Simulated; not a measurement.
**Abstraction of Cl: MgCl2 + Si(CH3)Cl2 → MgCl + Si(CH3)Cl3**

Gas-phase species: MgCl2 `[Cl][Mg][Cl]`, singlet; Si(CH3)Cl2, doublet; MgCl, doublet; Si(CH3)Cl3 (methyltrichlorosilane), singlet. A radical takes Cl: the energy is the difference in strength between the Mg–Cl bond broken and the Si–Cl bond made.

Shapes, held fixed at every level: PBE0-D4/def2-TZVP. Programs: an electronic-structure code. The zero-point and thermal change to 298 K, harmonic and unscaled (PBE0-D4/def2-TZVP), is +1.3 kJ/mol.

```json
{"level": "HF/def2-SVP", "kind": "Hartree–Fock", "ΔH(298 K) (kJ/mol)": "+5.8", "less CCSD(T)/def2-TZVPP": "+19.6"}
{"level": "B3LYP-D4/def2-TZVPP", "kind": "global hybrid", "ΔH(298 K) (kJ/mol)": "-6.3", "less CCSD(T)/def2-TZVPP": "+7.5"}
{"level": "BHLYP-D4/def2-TZVPP", "kind": "global hybrid", "ΔH(298 K) (kJ/mol)": "-9.6", "less CCSD(T)/def2-TZVPP": "+4.2"}
{"level": "r2SCAN0-D4/def2-TZVPP", "kind": "global hybrid", "ΔH(298 K) (kJ/mol)": "-5.9", "less CCSD(T)/def2-TZVPP": "+7.9"}
{"level": "wB97X-V/def2-TZVPP", "kind": "range-separated hybrid", "ΔH(298 K) (kJ/mol)": "-10.0", "less CCSD(T)/def2-TZVPP": "+3.8"}
{"level": "CCSD(T)/def2-SVP", "kind": "coupled cluster or CI", "ΔH(298 K) (kJ/mol)": "+0.7", "less CCSD(T)/def2-TZVPP": "+14.5"}
{"level": "CCSD/def2-TZVPP", "kind": "coupled cluster or CI", "ΔH(298 K) (kJ/mol)": "-10.7", "less CCSD(T)/def2-TZVPP": "+3.1"}
{"level": "CCSD(T)/def2-TZVPP", "kind": "coupled cluster or CI", "ΔH(298 K) (kJ/mol)": "-13.8", "less CCSD(T)/def2-TZVPP": "0.0"}
```

The highest level, CCSD(T)/def2-TZVPP, gives ΔH(298 K) = -13.8 kJ/mol; the levels span -13.8 to +5.8. They disagree on the sign: 2 of 8 are positive. The column of differences is taken from that level and isn't an error. No measured value is set beside it here. Open shells run unrestricted. Outer-core shells of Mg are correlated, in sets that cover them unevenly. Sets without diffuse functions underbind ionic bonds of s-block metals. CCSD(T)/def2-TZVPP lies outside the range of the other correlated levels here, so it shouldn't be taken on trust.

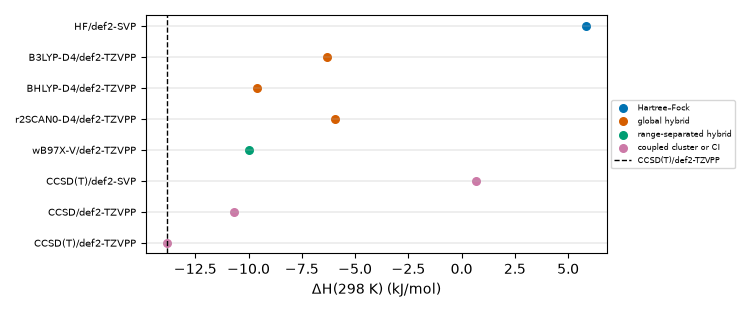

The values of the table, level by level.

Wall time of the runs with 2 to 8 atoms in the input: CCSD(T)/def2-SVP single point (4 runs), 0.35 to 2.5 s each; BHLYP-D4/def2-TZVPP single point (4 runs), 0.55 to 2.8 s each; B3LYP-D4/def2-TZVPP single point (4 runs), 0.75 to 4.2 s each; r2SCAN0-D4/def2-TZVPP single point (4 runs), 1.1 to 4.7 s each; wB97X-V/def2-TZVPP single point (4 runs), 2.1 to 7 s each; CCSD(T)/def2-TZVPP single point (4 runs), 1.7 to 81 s each; PBE0-D4/def2-TZVP vibrational analysis (4 runs), 5.5 to 96 s each. They ran on 2 to 4 threads of Intel Xeon 6975P-C (where recorded). This isn't a like-for-like benchmark. Some hosts were shared, so the times are rough. The program was a development build.
